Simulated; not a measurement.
# Si3SnO8: the cell at several levels of theory, part 3 of 3

The system is Si3SnO8 built on the rutile host prototype, a generated structure that needn't be the ground state.

Plane waves. Earlier steps stand in the parts before.

**4. Relaxing with PBEsol**

It starts from the cell of step 2.

input.yaml

```yaml
crystal:
  lattice:
    - [3.1453703998, -3.0478096749, 0.0]
    - [3.1453703998, 3.0478096749, 0.0]
    - [0.0, 0.0, 5.6967878383]
  atoms:
    - { symbol: Si, position: [0.5, 0.5, 0.0] }
    - { symbol: Si, position: [0.0, 0.0, 0.7614178336] }
    - { symbol: O, position: [0.1928668243, 0.1928668243, 0.0] }
    - { symbol: O, position: [0.8071331757, 0.8071331757, 0.0] }
    - { symbol: O, position: [0.7035100469, 0.2964899531, 0.7776694282] }
    - { symbol: O, position: [0.2964899531, 0.7035100469, 0.7776694282] }
    - { symbol: Sn, position: [0.5, 0.5, 0.5] }
    - { symbol: Si, position: [0.0, 0.0, 0.2385821664] }
    - { symbol: O, position: [0.1742629372, 0.1742629372, 0.5] }
    - { symbol: O, position: [0.8257370628, 0.8257370628, 0.5] }
    - { symbol: O, position: [0.7035100469, 0.2964899531, 0.2223305718] }
    - { symbol: O, position: [0.2964899531, 0.7035100469, 0.2223305718] }
kpoints:
  mp_grid: { grid: [6, 6, 4] }
hamiltonian:
  xc: pbesol
scf:
  occupations: { method: fermi_dirac, width: 0.02 }
relax:
  f_tol: 0.005
  cell: {}
```

Log:

```text
Engine: dft, x86_64-unknown-linux-gnu
Pseudopotentials: kind: paw
Pseudopotential: Si, paw, valence charge 4, recommended cutoff 420 eV (normal), Si.paw
Pseudopotential: O, paw, valence charge 6, recommended cutoff 420 eV (normal), O.paw
Pseudopotential: Sn, paw, valence charge 14, recommended cutoff 420 eV (normal), Sn.paw
Functional definition: PBEsol
  exchange = pbesol_x
  correlation = pbesol_c
Crystal: 12 atoms, lattice volume = 109.224 Å³
Basis set: ecut = 420 eV, 2123 PW (Γ), exchange–correlation on 60×60×80 points (8 copies of the dense FFT grid, shifted against one another)
Bands: 49, of which v1, the nominal top of the filled ones, is band 37 counted from 1 (36 counted from 0)
Symmetry: 8 space group operations
Space group: Cmmm (ITA 65), of the structure as read, at distance tolerance 4.8e-5 Å
k-points: 39 of 144
Non-local potential: Si, projectors of the file, l = 0: 2, l = 1: 2, l = 2: 2
Non-local potential: O, projectors of the file, l = 0: 2, l = 1: 2, l = 2: 1
Non-local potential: Sn, projectors of the file, l = 0: 2, l = 1: 2, l = 2: 2, l = 3: 2
PAW form: soft (Blöchl's): semilocal exchange-correlation on the pseudo side does not see the compensation charge
PAW frozen core: Si, regenerated for the run's functional, and the local potential with it (the file was generated under x = pbe(κ = 0.804, μ = 0.2195149727645171), c = pbe(β = 0.06672455060314922))
PAW frozen core: O, regenerated for the run's functional, and the local potential with it (the file was generated under x = pbe(κ = 0.804, μ = 0.2195149727645171), c = pbe(β = 0.06672455060314922))
PAW frozen core: Sn, regenerated for the run's functional, and the local potential with it (the file was generated under x = pbe(κ = 0.804, μ = 0.2195149727645171), c = pbe(β = 0.06672455060314922))
PAW one-centre angular grid: Si, 110 points (default); XC on 64 Gauss nodes
PAW one-centre angular grid: O, 110 points (default); XC on 64 Gauss nodes
PAW one-centre angular grid: Sn, 590 points (default); XC on 64 Gauss nodes
Initial density: superposition of atomic densities (neutral atoms: chi_scale 0, normalization atom), corrected by the library's trained network
Initial wavefunctions: pseudopotential atomic-orbital guess
Functional: x = pbesol(κ = 0.804, μ = 0.12345679012345678), c = pbesol(β = 0.046)
SCF iter   1: F=—  HF=-12309.493486 eV  |F-HF|=—  |Δ(HF+E_count)|=         —  Δρ=1.58e-2  dr2=2.06e-1  ethr=1.77e-3  ⟨swp⟩=8.6  Hψ=9621  notcnv=0  defer=43
preconditioner: auto → Resta (q_TF=auto, 2.557 Å⁻¹)  ε∞=3.8  [insulator: Δε(μ)=2.934 eV  Ē_g=18.347 eV  σ=0.020 eV  W_gap=1.00  n_scr=28 (ndim 8)  ℏωp=30.6 eV  f_vac=0.000  D(μ)=0.00/eV (n_scr^D=0)  ε∞_Penn≈3.8]
SCF iter   2: F=—  HF=-12309.431427 eV  |F-HF|=—  |Δ(HF+E_count)|=   6.21e-2  Δρ=2.55e-3  dr2=4.32e-3  ethr=2.79e-4  ⟨swp⟩=2.3  Hψ=3361  notcnv=0  defer=174
SCF iter   3: F=—  HF=-12309.431135 eV  |F-HF|=—  |Δ(HF+E_count)|=   2.92e-4  Δρ=1.23e-3  dr2=1.27e-3  ethr=5.84e-6  ⟨swp⟩=2.1  Hψ=3409  notcnv=0  defer=174
SCF iter   4: F=—  HF=-12309.431129 eV  |F-HF|=—  |Δ(HF+E_count)|=   5.46e-6  Δρ=5.77e-4  dr2=2.44e-4  ethr=1.72e-6  ⟨swp⟩=2.2  Hψ=2505  notcnv=0  defer=174
SCF iter   5: F=—  HF=-12309.430920 eV  |F-HF|=—  |Δ(HF+E_count)|=   2.09e-4  Δρ=1.11e-4  dr2=1.22e-5  ethr=3.30e-7  ⟨swp⟩=2.0  Hψ=2643  notcnv=0  defer=174
SCF iter   6: F=—  HF=-12309.430805 eV  |F-HF|=—  |Δ(HF+E_count)|=   1.15e-4  Δρ=3.47e-5  dr2=1.09e-6  ethr=1.65e-8  ⟨swp⟩=2.0  Hψ=2595  notcnv=0  defer=174
SCF iter   7: F=—  HF=-12309.430806 eV  |F-HF|=—  |Δ(HF+E_count)|=   5.71e-7  Δρ=1.93e-5  dr2=2.97e-7  ethr=1.35e-10  ⟨swp⟩=5.3  Hψ=7207  notcnv=0
SCF iter   8: F=-12309.430806 eV  HF=-12309.430806 eV  |F-HF|=1.71e-9  |Δ(HF+E_count)|=   4.09e-8  Δρ=3.94e-6  dr2=1.47e-8  ethr=1.35e-10  ⟨swp⟩=5.0  Hψ=6559  notcnv=0
SCF 1 converged in 8 iterations: F = -12309.430806 eV  dr2 = 1.47e-8
relax step   1: F+E_penalty+E_count = -12309.43080561 eV  Δ(F+E_penalty+E_count) = +0.000e0 eV  max|allowed force component| = 6.327e-2 eV/Å  Δτ_max = 0.0000 Å  P = -6.455 GPa  Ω = 109.224 Å³  (8 SCF iters, dr2 threshold 1.00e-7 eV, accepted)
Crystal: 12 atoms, lattice volume = 107.671 Å³
Basis set: ecut = 420 eV, 2107 PW (Γ), exchange–correlation on 60×60×80 points (8 copies of the dense FFT grid, shifted against one another)
Initial density: handed on by an earlier stage of this run
Initial wavefunctions: those handed on with the density
iter 1 solved again at ethr=1.16e-5 eV; its pass at ethr=3.10e-3 eV (dr2=8.55e-3 eV) is discarded
SCF iter   1: F=—  HF=-12309.487088 eV  |F-HF|=—  |Δ(HF+E_count)|=         —  Δρ=3.20e-3  dr2=8.67e-3  ethr=1.16e-5  ⟨swp⟩=4.8  Hψ=8342  notcnv=0
preconditioner: auto → Resta (q_TF=auto, 2.563 Å⁻¹)  ε∞=3.7  [insulator: Δε(μ)=3.250 eV  Ē_g=18.599 eV  σ=0.020 eV  W_gap=1.00  n_scr=28 (ndim 8)  ℏωp=30.8 eV  f_vac=0.000  D(μ)=0.00/eV (n_scr^D=0)  ε∞_Penn≈3.7]
SCF iter   2: F=—  HF=-12309.484508 eV  |F-HF|=—  |Δ(HF+E_count)|=   2.58e-3  Δρ=9.14e-4  dr2=7.54e-4  ethr=1.16e-5  ⟨swp⟩=2.1  Hψ=3304  notcnv=0
SCF iter   3: F=—  HF=-12309.484190 eV  |F-HF|=—  |Δ(HF+E_count)|=   3.18e-4  Δρ=4.37e-4  dr2=1.88e-4  ethr=1.02e-6  ⟨swp⟩=2.6  Hψ=2871  notcnv=0
SCF iter   4: F=—  HF=-12309.484168 eV  |F-HF|=—  |Δ(HF+E_count)|=   2.19e-5  Δρ=8.06e-5  dr2=7.10e-6  ethr=2.55e-7  ⟨swp⟩=2.0  Hψ=3273  notcnv=0
SCF iter   5: F=—  HF=-12309.484169 eV  |F-HF|=—  |Δ(HF+E_count)|=   9.43e-7  Δρ=4.04e-5  dr2=1.28e-6  ethr=1.62e-9  ⟨swp⟩=5.0  Hψ=6976  notcnv=0
SCF iter   6: F=-12309.484169 eV  HF=-12309.484169 eV  |F-HF|=9.16e-8  |Δ(HF+E_count)|=   1.52e-7  Δρ=1.73e-5  dr2=2.35e-7  ethr=1.62e-9  ⟨swp⟩=4.2  Hψ=5998  notcnv=0
SCF 2 converged in 6 iterations: F = -12309.484169 eV  dr2 = 2.35e-7
relax step   2: F+E_penalty+E_count = -12309.48416868 eV  Δ(F+E_penalty+E_count) = -5.336e-2 eV  max|allowed force component| = 1.512e-1 eV/Å  Δτ_max = 0.0048 Å  P = -2.682 GPa  Ω = 107.671 Å³  energy of the carried Pulay correction = +1.001e-2 eV  (6 SCF iters, dr2 threshold 1.20e-6 eV, accepted)
Crystal: 12 atoms, lattice volume = 106.521 Å³
Basis set: ecut = 420 eV, 2075 PW (Γ), exchange–correlation on 60×60×80 points (8 copies of the dense FFT grid, shifted against one another)
iter 1 solved again at ethr=6.69e-6 eV; its pass at ethr=3.10e-3 eV (dr2=4.95e-3 eV) is discarded
SCF iter   1: F=—  HF=-12309.504723 eV  |F-HF|=—  |Δ(HF+E_count)|=         —  Δρ=2.45e-3  dr2=4.88e-3  ethr=6.69e-6  ⟨swp⟩=4.5  Hψ=8277  notcnv=0
preconditioner: auto → Resta (q_TF=auto, 2.568 Å⁻¹)  ε∞=3.7  [insulator: Δε(μ)=3.376 eV  Ē_g=18.719 eV  σ=0.020 eV  W_gap=1.00  n_scr=28 (ndim 8)  ℏωp=30.9 eV  f_vac=0.000  D(μ)=0.00/eV (n_scr^D=0)  ε∞_Penn≈3.7]
SCF iter   2: F=—  HF=-12309.503307 eV  |F-HF|=—  |Δ(HF+E_count)|=   1.42e-3  Δρ=7.57e-4  dr2=4.45e-4  ethr=6.59e-6  ⟨swp⟩=2.0  Hψ=3294  notcnv=0
SCF iter   3: F=—  HF=-12309.503079 eV  |F-HF|=—  |Δ(HF+E_count)|=   2.28e-4  Δρ=3.58e-4  dr2=1.12e-4  ethr=6.02e-7  ⟨swp⟩=1.2  Hψ=2092  notcnv=0
SCF iter   4: F=—  HF=-12309.503067 eV  |F-HF|=—  |Δ(HF+E_count)|=   1.23e-5  Δρ=5.30e-5  dr2=3.08e-6  ethr=1.51e-7  ⟨swp⟩=2.2  Hψ=3334  notcnv=0
SCF iter   5: F=-12309.503067 eV  HF=-12309.503067 eV  |F-HF|=1.89e-7  |Δ(HF+E_count)|=   5.88e-7  Δρ=2.68e-5  dr2=6.20e-7  ethr=1.62e-9  ⟨swp⟩=4.3  Hψ=6258  notcnv=0
SCF 3 converged in 5 iterations: F = -12309.503067 eV  dr2 = 6.20e-7
relax step   3: F+E_penalty+E_count = -12309.50306718 eV  Δ(F+E_penalty+E_count) = -1.890e-2 eV  max|allowed force component| = 5.674e-2 eV/Å  Δτ_max = 0.0042 Å  P = +0.117 GPa  Ω = 106.521 Å³  energy of the carried Pulay correction = +1.752e-2 eV  (5 SCF iters, dr2 threshold 1.20e-6 eV, accepted)
[... 8 lines left out ...]
relax step   4: F+E_penalty+E_count = -12309.50368498 eV  Δ(F+E_penalty+E_count) = -6.178e-4 eV  max|allowed force component| = 3.144e-2 eV/Å  Δτ_max = 0.0014 Å  P = +0.094 GPa  Ω = 106.495 Å³  energy of the carried Pulay correction = +1.769e-2 eV  (4 SCF iters, dr2 threshold 3.42e-7 eV, accepted)
[... 8 lines left out ...]
relax step   5: F+E_penalty+E_count = -12309.50390766 eV  Δ(F+E_penalty+E_count) = -2.227e-4 eV  max|allowed force component| = 6.848e-3 eV/Å  Δτ_max = 0.0016 Å  P = +0.015 GPa  Ω = 106.486 Å³  energy of the carried Pulay correction = +1.775e-2 eV  (4 SCF iters, dr2 threshold 2.20e-7 eV, accepted)
[... 7 lines left out ...]
relax step   6: F+E_penalty+E_count = -12309.50390252 eV  Δ(F+E_penalty+E_count) = +5.139e-6 eV  max|allowed force component| = 1.018e-2 eV/Å  Δτ_max = 0.0006 Å  P = +0.000 GPa  Ω = 106.486 Å³  energy of the carried Pulay correction = +1.774e-2 eV  (5 SCF iters, dr2 threshold 7.77e-9 eV, rejected (line search))
[... 9 lines left out ...]
relax step   7: F+E_penalty+E_count = -12309.50390017 eV  Δ(F+E_penalty+E_count) = +7.487e-6 eV  max|allowed force component| = 1.494e-3 eV/Å  Δτ_max = 0.0002 Å  P = +0.002 GPa  Ω = 106.488 Å³  energy of the carried Pulay correction = +1.774e-2 eV  (6 SCF iters, accepted)
[... 10 lines left out ...]
relax step   8: F+E_penalty+E_count = -12309.48869184 eV  Δ(F+E_penalty+E_count) = +1.521e-2 eV  max|allowed force component| = 8.589e-4 eV/Å  Δτ_max = 0.0000 Å  P = -0.257 GPa  Ω = 106.488 Å³  stress off target by 2.70e-1 GPa  SCF on the basis re-selected at this cell (its energy is not comparable with the rows above)  (6 SCF iters)
[... 9 lines left out ...]
relax step   9: F+E_penalty+E_count = -12309.48950212 eV  Δ(F+E_penalty+E_count) = -8.103e-4 eV  max|allowed force component| = 4.842e-3 eV/Å  Δτ_max = 0.0005 Å  P = +0.009 GPa  Ω = 106.378 Å³  energy of the carried Pulay correction = +7.255e-4 eV  (4 SCF iters, dr2 threshold 1.82e-7 eV, accepted)
iter 1 solved again at ethr=1.87e-7 eV; its pass at ethr=3.10e-3 eV (dr2=1.39e-4 eV) is discarded
SCF iter   1: F=—  HF=-12309.489068 eV  |F-HF|=—  |Δ(HF+E_count)|=         —  Δρ=1.24e-5  dr2=4.35e-8  ethr=1.87e-7  ⟨swp⟩=4.8  Hψ=17218  notcnv=0
eigensolver tolerance schedule: the retry pair's looser diagonalisation over-reported the residual by 3186.75 of it (diagonalisation noise at 0.24 of the residual, at the tolerance the schedule requests for it); recorded, not acted on — ethr = c·dr2/N_el stays at c = 1.0e-1
preconditioner: auto → Resta (q_TF=auto, 2.568 Å⁻¹)  ε∞=3.7  [insulator: Δε(μ)=3.364 eV  Ē_g=18.719 eV  σ=0.020 eV  W_gap=1.00  n_scr=28 (ndim 8)  ℏωp=31.0 eV  f_vac=0.000  D(μ)=0.00/eV (n_scr^D=0)  ε∞_Penn≈3.7]
SCF iter   2: F=—  HF=-12309.488840 eV  |F-HF|=—  |Δ(HF+E_count)|=   2.28e-4  Δρ=5.76e-6  dr2=1.42e-8  ethr=5.88e-11  ⟨swp⟩=3.0  Hψ=4349  notcnv=0
SCF iter   3: F=—  HF=-12309.488840 eV  |F-HF|=—  |Δ(HF+E_count)|=   9.00e-9  Δρ=1.94e-6  dr2=2.57e-9  ethr=1.91e-11  ⟨swp⟩=2.1  Hψ=2966  notcnv=0
SCF iter   4: F=—  HF=-12309.488840 eV  |F-HF|=—  |Δ(HF+E_count)|=   1.29e-9  Δρ=6.09e-7  dr2=2.95e-10  ethr=3.47e-12  ⟨swp⟩=2.1  Hψ=2845  notcnv=0
SCF iter   5: F=-12309.488840 eV  HF=-12309.488840 eV  |F-HF|=1.09e-11  |Δ(HF+E_count)|=  9.09e-12  Δρ=2.32e-7  dr2=3.60e-11  ethr=1.00e-12  ⟨swp⟩=7.7  Hψ=7510  notcnv=0
SCF 10 converged in 5 iterations: F = -12309.488840 eV  dr2 = 3.60e-11
relax step  10: F+E_penalty+E_count = -12309.48883989 eV  Δ(F+E_penalty+E_count) = +6.622e-4 eV  max|allowed force component| = 4.840e-3 eV/Å  Δτ_max = 0.0000 Å  P = +0.003 GPa  Ω = 106.378 Å³  stress off target by 9.68e-3 GPa  SCF on the basis re-selected at this cell (its energy is not comparable with the rows above)  (5 SCF iters)
basis re-selected at this cell: Δ(F+E_penalty+E_count) = +6.622e-4 eV, ΔP = -0.006 GPa vs the last step (what re-selecting the basis moved, of the pressure what is left beyond the Pulay correction that the steps carried, after the strain that the cell walked since its last selection, with what the two solves' SCF thresholds leave and, on support functions, any second-order correction that the steps lacked; it is no measure of the basis error at this ecutwfc). This SCF's stress stands 9.68e-3 GPa from its target on what of the cell is left free (relax.cell.stress_tol is 5.00e-2 GPa) and its largest allowed force component is 4.84e-3 eV/Å (relax.f_tol is 5.00e-3 eV/Å): within both
SCF converged after 5 iterations
Free energy (F): -12309.488840 eV
Harris-Foulkes:  -12309.488840 eV  (|F-HF|=1.09e-11)
Internal energy: -12309.488840 eV  (E = F + TS)
E sigma→0 (E₀):  -12309.488840 eV
Fermi energy:    11.924443 eV
--- Per-component energies (eV) ---
  E_band       = 37.831832
  E_kinetic    = 1753.063813
  E_local      = -3301.428814  (includes V_loc(G=0)·N_el)
  E_nonlocal   = 425.080283
  E_hartree    = 1414.406719
  E_xc         = -1131.755730
  E_vxc        = -994.994330  (∫ρ·V_xc dr)
  E_paw        = -6797.998014  (= ΣΔE_a)
  E_vpaw       = -672.722475  (= ΣTr[D̂ρ^β])
  E_aug_tail   = 0.020107  (compensation charges beyond the density's cutoff)
  E_ewald      = -4671.539029
  E_core_change = 0.661825  (= ΣΔE_core)
  E_smearing   = -0.000000  (= −TS)
  E_closure    = 0.000000  (closes the sum)
  Σ components = -12309.488840   (vs F -12309.488840, Δ=0.00e0)
--- Forces (eV/Å), atoms counted from 1 ---
  atom   1  Si    -0.00000000     0.00000000     0.00000000
  atom   2  Si     0.00000000     0.00000000     0.00113600
  atom   3  O     -0.00101172     0.00000000    -0.00000000
  atom   4  O      0.00101172     0.00000000     0.00000000
  atom   5  O      0.00000000    -0.00176673    -0.00022824
  atom   6  O     -0.00000000     0.00176673    -0.00022824
  atom   7  Sn     0.00000000     0.00000000    -0.00000000
  atom   8  Si    -0.00000000     0.00000000    -0.00113600
  atom   9  O     -0.00484011     0.00000000    -0.00000000
  atom  10  O      0.00484011     0.00000000     0.00000000
  atom  11  O      0.00000000    -0.00176673     0.00022824
  atom  12  O     -0.00000000     0.00176673     0.00022824
  max |Σ_I F_I| component: 3.04e-18 eV/Å
--- Stress (GPa, compression-positive) ---
        0.009675      -0.000000       0.000000
       -0.000000      -0.004628       0.000000
        0.000000       0.000000       0.003923
  P = ⅓ Tr σ = 0.0030 GPa (0.030 kbar)
--- Band table (eV; the first three rows and the last of 39) ---
  k-point 0: bands = ["-11.5562", "-11.1502", "-11.0263", "-10.2412", "-10.1962", "-10.1738", "-9.0816", "-8.5858", "-8.5530", "-7.7636", "-7.2073", "-7.1663", "-6.8539", "-0.1132", "0.8815", "1.5915", "3.4353", "4.1820", "4.3271", "4.3650", "4.5224", "4.6612", "4.7564", "5.1699", "5.3603", "6.0838", "6.7943", "7.1835", "7.2868", "7.7033", "7.7812", "7.8501", "7.8895", "8.1184", "9.2893", "9.4904", "10.2424", "13.6065", "15.6704", "16.9624", "17.4706", "18.3630", "18.3999", "20.0729", "20.7342", "21.3174", "21.5956", "22.5478", "22.5589"]
  k-point 1: bands = ["-11.3861", "-11.1811", "-11.0054", "-10.2766", "-10.1974", "-10.1737", "-9.7824", "-8.3396", "-7.9929", "-7.6829", "-7.2615", "-7.2215", "-7.0881", "-0.2191", "0.5920", "2.6154", "3.7168", "3.7736", "4.5051", "4.7035", "4.7075", "4.8707", "4.9023", "5.0174", "5.3328", "5.7203", "6.3426", "6.4540", "6.7861", "7.1318", "7.3365", "8.1072", "8.2253", "8.4634", "9.2027", "9.5510", "10.0939", "14.3805", "16.1471", "17.7760", "17.7783", "18.0801", "19.3223", "19.4223", "20.3344", "20.9591", "22.0453", "22.3168", "22.4537"]
  k-point 2: bands = ["-11.2104", "-11.1530", "-10.8132", "-10.6393", "-10.1985", "-10.1737", "-10.1111", "-7.9943", "-7.6747", "-7.4839", "-7.4751", "-7.4546", "-7.2404", "-0.3450", "0.5928", "3.4027", "4.0556", "4.1678", "4.5067", "4.5794", "4.6410", "4.7617", "5.1392", "5.5908", "5.6069", "5.6873", "5.8188", "5.9389", "6.0043", "6.0573", "6.5556", "8.3480", "8.5712", "9.0215", "9.0511", "9.5422", "9.8425", "15.3013", "16.2434", "18.1399", "18.6146", "18.8044", "19.4408", "19.6043", "19.8880", "20.0161", "21.8327", "22.4546", "22.5698"]
  k-point 38: bands = ["-11.4066", "-11.2556", "-10.4485", "-10.2074", "-10.1488", "-9.7269", "-8.8917", "-8.7808", "-8.3946", "-8.1970", "-7.7604", "-7.7199", "-7.6505", "1.0216", "1.2722", "2.0000", "2.1076", "3.9980", "4.1509", "4.3333", "4.4996", "5.0624", "5.2246", "5.6609", "5.7099", "5.8236", "6.3887", "6.7431", "6.9081", "7.9282", "8.1655", "8.3506", "8.3586", "8.7188", "8.9299", "8.9871", "9.2755", "15.4999", "17.0462", "17.0548", "17.9295", "19.3160", "19.3442", "20.6398", "20.8206", "21.0363", "21.1156", "21.5436", "21.9839"]
--- Relaxed structure (8 steps of the walk, 7 accepted, 2 SCFs on fresh bases) ---
  F+E_penalty+E_count = -12309.48883989 eV   max|allowed force component| = 4.840e-3 eV/Å   (the final SCF, on the basis selected at the relaxed cell)
  cell:  # Å, volume = 106.3776 Å³
    - [3.110255289182863, -3.018995836801803, 0.0]
    - [3.110255289182863, 3.018995836801803, 0.0]
    - [0.0, 0.0, 5.664498668548456]
  atoms:
    - { symbol: Si, position: [0.5, 0.5, 3.171969313409448e-21] }
    - { symbol: Si, position: [1.411213409988339e-20, 1.5779625913883405e-20, 0.7612514255299561] }
    - { symbol: O, position: [0.1942567210621809, 0.1942567210621809, 3.171969313409448e-21] }
    - { symbol: O, position: [0.8057432789378189, 0.8057432789378189, 3.171969313409448e-21] }
    - { symbol: O, position: [0.7042137285499354, 0.29578627145006464, 0.7774523377528291] }
    - { symbol: O, position: [0.29578627145006464, 0.7042137285499354, 0.7774523377528291] }
    - { symbol: Sn, position: [0.5, 0.5, 0.5000000000000001] }
    - { symbol: Si, position: [1.411213409988339e-20, 1.5779625913883405e-20, 0.23874857447004422] }
    - { symbol: O, position: [0.17475002905805703, 0.17475002905805703, 0.5000000000000001] }
    - { symbol: O, position: [0.8252499709419431, 0.8252499709419431, 0.5000000000000001] }
    - { symbol: O, position: [0.7042137285499354, 0.29578627145006464, 0.22254766224717099] }
    - { symbol: O, position: [0.29578627145006464, 0.7042137285499354, 0.22254766224717099] }
```

Wall time 18 s (1 × NVIDIA H100 80GB HBM3 with 2 threads of AMD EPYC 7R13 (Zen 3), shared host); peak host memory 1.3 GiB.

Step by step:

```csv
step,energy change (meV/atom),largest force (eV/Å),pressure (GPa),volume (Å³/atom)
1,0.0,0.0633,-6.45,9.102
2,-4.4,0.1512,-2.68,8.973
3,-6.0,0.0567,0.12,8.877
4,-6.1,0.0314,0.09,8.875
5,-6.1,0.0068,0.02,8.874
6*,-6.1,0.0102,0.00,8.874
7,-6.1,0.0015,0.00,8.874
8,-4.8,0.0009,-0.26,8.874
9,-4.9,0.0048,0.01,8.865
10,-4.8,0.0048,0.00,8.865
```

A star marks a trial step that the optimiser took back.

Steps 8, 10 solve the same cell on a plane-wave basis chosen anew, so the energy can jump there without a move.

The table lists every geometry solved, with passes on a fresh basis, whose energies don't compare exactly with the rows above.

|  | before | after | change |
| --- | --- | --- | --- |
| a (Å) | 6.096 | 6.038 | -0.95 % |
| b (Å) | 6.291 | 6.221 | -1.12 % |
| c (Å) | 5.697 | 5.664 | -0.57 % |
| volume (Å³/atom) | 9.102 | 8.865 | -2.61 % |
| shortest distance (Å) | 1.773 | 1.763 | -0.53 % |
| space group | Cmmm | Cmmm | same |

**5. All levels compared**

The summary covers parts 1 to 3.

```
 level  a (Å)  b (Å)  c (Å)  volume (Å³/atom)  space group  SCF geometries
   PBE  6.096  6.291  5.697             9.102         Cmmm              11
r2SCAN  6.020  6.210  5.647             8.797         Cmmm               8
PBEsol  6.038  6.221  5.664             8.865         Cmmm              10
```

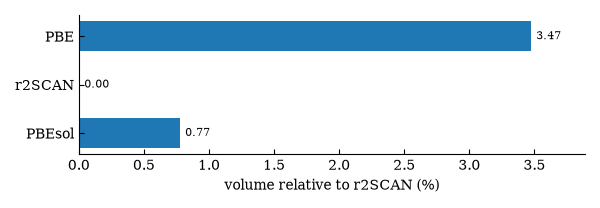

Relaxed volume of each level against r2SCAN.

From the start to the first minimum the volume moved by -10.5 %. The volume runs from r2SCAN (least) to PBE (most), a spread of 3.5 %, or 1.1 % in length if all axes shared it alike.
